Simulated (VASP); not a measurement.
**KBeCl$_{3}$: density, localisation and related maps**

```yaml
crystal:
  lattice:
    - [5.67369, 0.00000, 0.00000]
    - [0.00000, 5.67369, 0.00000]
    - [0.00000, 0.00000, 5.67369]
  atoms:
    - { symbol: K, position: [0.00000, 0.00000, 0.00000] }
    - { symbol: Be, position: [0.50000, 0.50000, 0.50000] }
    - { symbol: Cl, position: [0.50000, 0.00000, 0.00000] }
    - { symbol: Cl, position: [0.00000, 0.50000, 0.00000] }
    - { symbol: Cl, position: [0.00000, 0.00000, 0.50000] }
```

Space group Pm-3m; a cell that goes back to a database of computed crystals (as listed there, or changed since), not necessarily the ambient phase; a generated structure, not necessarily the stable one.

The calculation used Kohn-Sham DFT of a periodic cell, PBE, VASP PAW PBE potentials, recommended (VASP 6.6.1).

Core electrons are frozen (PAW), and the valence fields are smoothed inside the atomic spheres.

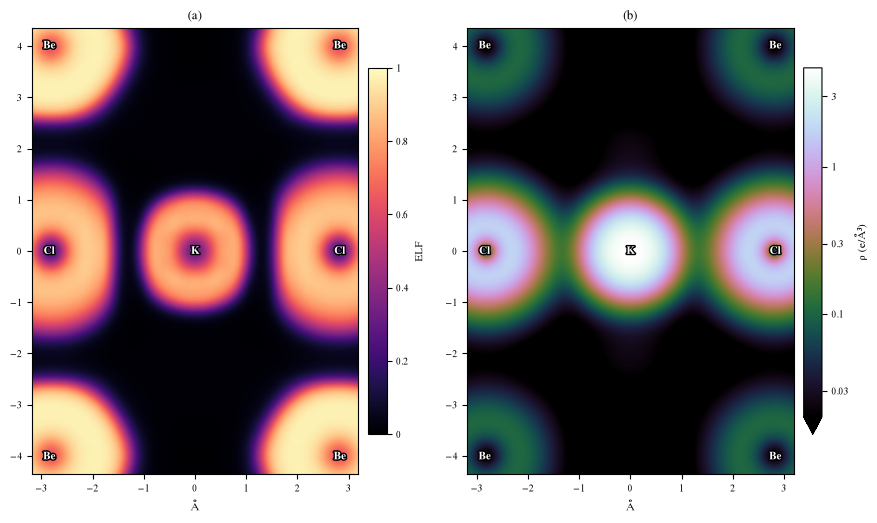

Figure 1. (a) ELF; (b) valence charge density (pseudo) on the (011̄) plane of the conventional cell.

Read the bonding off the picture.

Atoms in the plane: K, Be and Cl.
K–Cl (2.84 Å): ρ is about 0.16 e/Å³ halfway; the ELF is about 0.10 at the midpoint (an ionic contact with no shared pair).
Be–Cl (4.01 Å): the density is about 0.02 e/Å³ at the midpoint; the ELF is about 0.05 at the midpoint: no localised pair shows between them.
Between the atoms the lowest density in this plane is 0.004 e/Å³.
The features right at K lie inside the PAW spheres, where the map follows smoothed inner orbitals and isn't to be read closely.

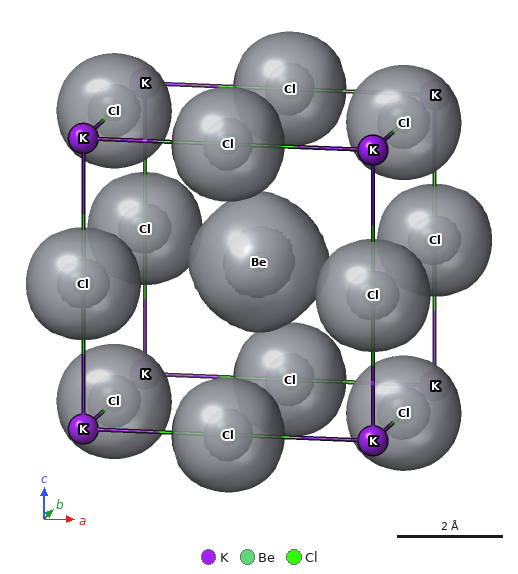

Figure 2. Isosurface of the electron localisation function at 0.8 (grey), seen slightly off an axis. Core shells and regions of very low density are left out. Sticks mark near contacts.

What do the ELF domains correspond to?

At this value the surface marks out one region wrapped around Be (its valence shell) and three regions wrapped around Cl (the valence shell of each), counted in one cell of 5 atoms. Regions shared between cells count once.

Cost: the PBE single point behind this (5 atoms in its input) took 52 s on one MPI rank of AMD EPYC 7R43 (Zen 3). The command was `mpirun -np 1 vasp_std > vasp.out`. The host was shared with other jobs.
